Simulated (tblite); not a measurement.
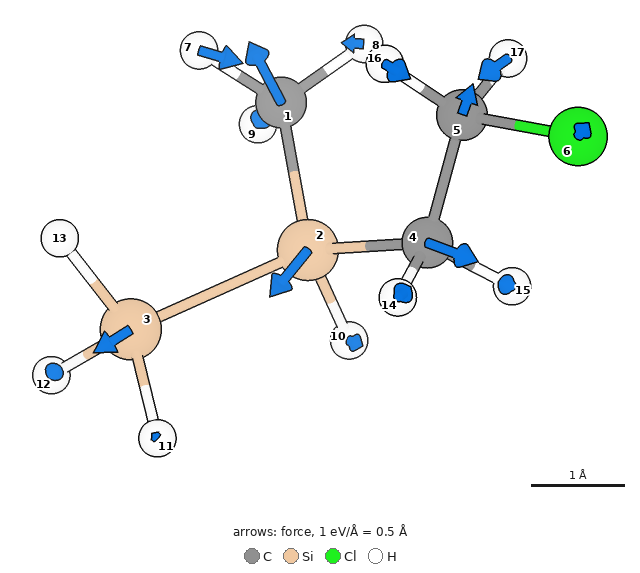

Starting geometry of C$_{3}$H$_{11}$ClSi$_{2}$ with the computed forces as blue arrows. A ball-and-stick model, seen from a free direction.

Method: GFN2-xTB geometry optimisation, gas phase in tblite. 

What follows when this structure is relaxed?

Answer. It isn't relaxed: the largest force vector, on C1, is 1.86 eV/Å. The final displacements have little in common with the starting forces (cosine between the two patterns 0.17). The atom that moves furthest after the best rigid fit is H17 (1.15 Å). Largest moves by element: H 1.15 Å, C 0.54 Å, Cl 0.40 Å, Si 0.25 Å. Among the contacts that change: Si2–C4 1.841 → 1.921 Å, C1–Si2 1.843 → 1.906 Å, Si2–Si3 2.260 → 2.320 Å, C1–H7 1.119 → 1.087 Å. Bond angles that change, for instance: Si3–Si2–H10 105.0° → 114.2°, C1–Si2–C4 114.4° → 107.8°, C4–C5–Cl6 105.8° → 111.4°. Among other motions, groups turn about Si2–C4 by about 45°, C1–Si2 by about 25°. After 149 geometry steps the energy has fallen by 0.426 eV. Cost: 1.2 s on 1 thread of Arm Neoverse V1, on a shared host.
